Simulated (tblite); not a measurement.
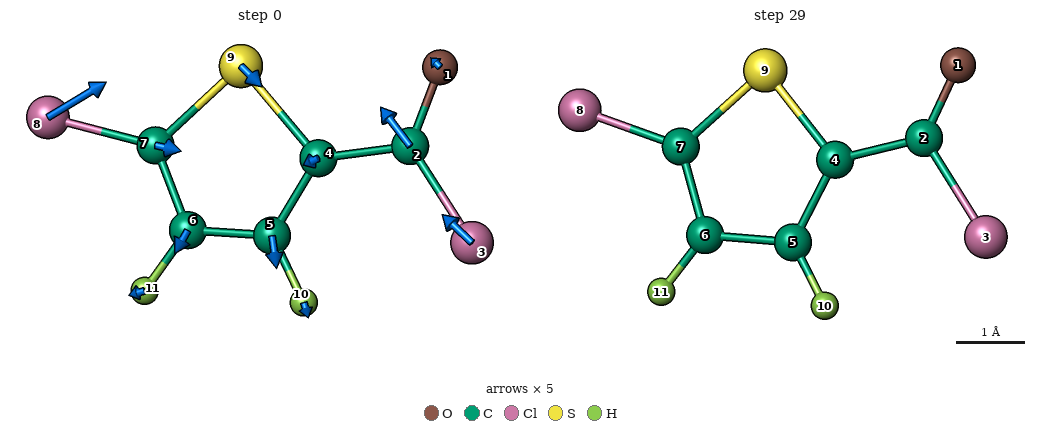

The structure of C5H2Cl2OS before (left) and after (right) a relaxation, at one scale. The blue arrows give the displacements, 5 times their true length.

A ball-and-stick model, seen at a tilt.

Method: tblite, GFN2-xTB geometry optimisation, gas phase. 

Question: What changed between the two?

Answer: The largest move after the best rigid fit is that of Cl8, 0.21 Å. Largest moves by element: Cl 0.21 Å, C 0.16 Å, S 0.10 Å, H 0.05 Å, O 0.04 Å. Near-neighbour distances that change, for instance: C4–S9 1.859 → 1.742 Å, C7–Cl8 1.762 → 1.701 Å, C5–C6 1.337 → 1.398 Å, O1–C2 1.245 → 1.190 Å. Bond angles that change, for instance: O1–C2–C4 117.8° → 128.2°, C2–C4–S9 125.9° → 118.0°, C5–C4–S9 105.2° → 111.5°. After 29 geometry steps the energy has fallen by 16.6 kcal/mol.
